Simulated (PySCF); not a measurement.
C2H9AlO2Si (SMILES C[O][Al]([CH3])[O][SiH3])

```xyz
15

C     2.2903    1.6229   -0.8918
O     1.3166    0.6926   -0.5240
Al    0.1526   -0.3915   -0.0836
C     0.4601   -2.3463   -0.2898
O    -1.3198    0.1264    0.5516
Si   -2.7382    0.6273    1.1669
H     1.9335    2.6398   -0.7110
H     2.5265    1.5142   -1.9536
H     3.2008    1.4585   -0.3094
H    -0.3136   -2.7976   -0.9095
H     1.4279   -2.5534   -0.7421
H     0.4202   -2.8499    0.6753
H    -2.8358    0.0693    2.5182
H    -2.7361    2.0913    1.1908
H    -3.7894    0.1045    0.2900
```

Geometry: GFN2-xTB.

The calculation used PySCF, PBE0/pcSseg-1, SCF density, gas phase, non-relativistic.

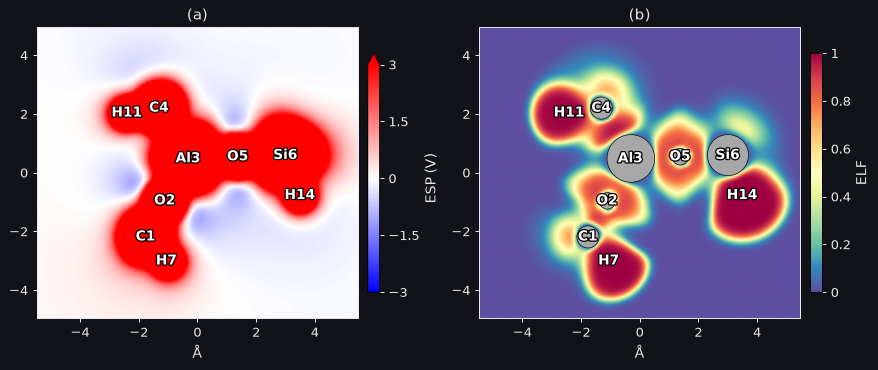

Figure 1. (a) molecular electrostatic potential; (b) ELF on the plane of atoms O2, Al3 and O5. Grey discs cover the atomic cores in the ELF map.

### What do the fields say about this system?

The plane passes through C, O, Al, Si and H nuclei. C–O (1.40 Å): the ELF peaks at about 0.90 between the atoms, as expected for a polar covalent bond. Si–O (1.63 Å): the ELF peaks at about 0.85 between the atoms, as expected for a polar covalent bond. Al–O (1.65 Å): the ELF peaks at about 0.80 in the valence shell of O, 0.6 Å from its nucleus, and is about 0.30 at the midpoint. C–Al (1.99 Å): the ELF peaks at about 0.95 between the atoms: a polar covalent bond. C–H (1.09 Å): the ELF climbs to about 1 towards the hydrogen, as it does in any bond to H: a covalent bond by its length. The ELF also peaks beside O2 and O5, away from the bonds: lone-pair regions. In this plane, outside the dense part of the molecule, the potential is most negative (−1.0 V) near O2.

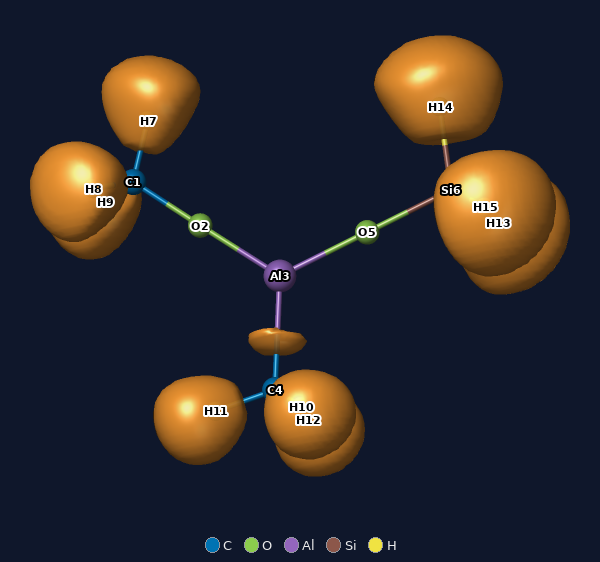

Figure 2. Isosurface of the ELF at 0.9 (orange), seen across its widest extent. Core shells and regions of very low density are left out.

### What do the ELF domains correspond to?

The surface consists of one region between bonded Al–C atoms (shared pairs) and nine regions around hydrogen nuclei.

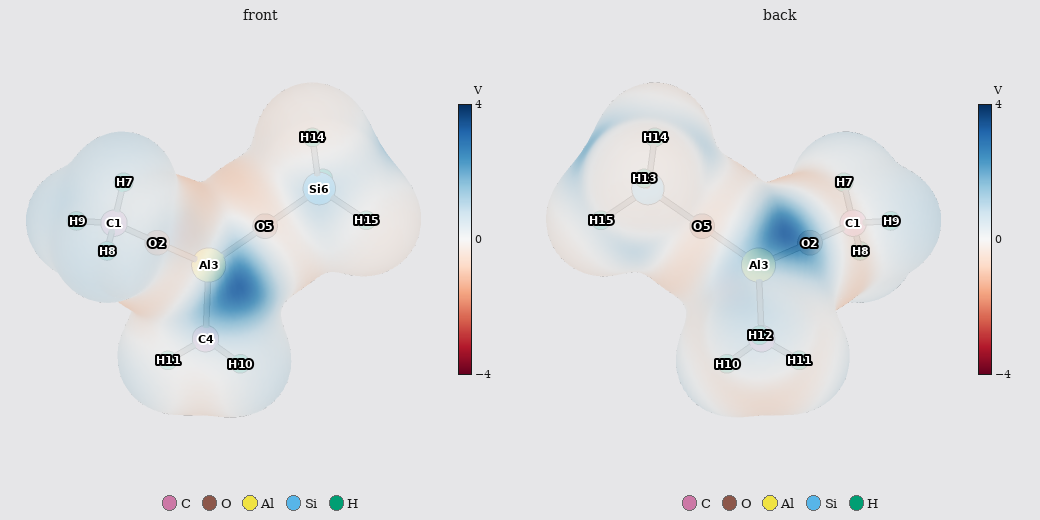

Figure 3. The molecular electrostatic potential painted on the density surface at 0.002 e/bohr³, seen from the front and from behind; the colour scale runs from red (negative) to blue (positive).

### Describe the electrostatic potential map.

The most negative region (about −0.7 V) lies over O2, the most positive (about +3.0 V) over Al3.

The PBE0/pcSseg-1 NMR shielding run behind this (15 atoms in its input) took 43 s (wall time) on one thread of Arm Neoverse N1, with a peak memory of 0.7 GiB. The host was shared with other jobs, which can slow a run.
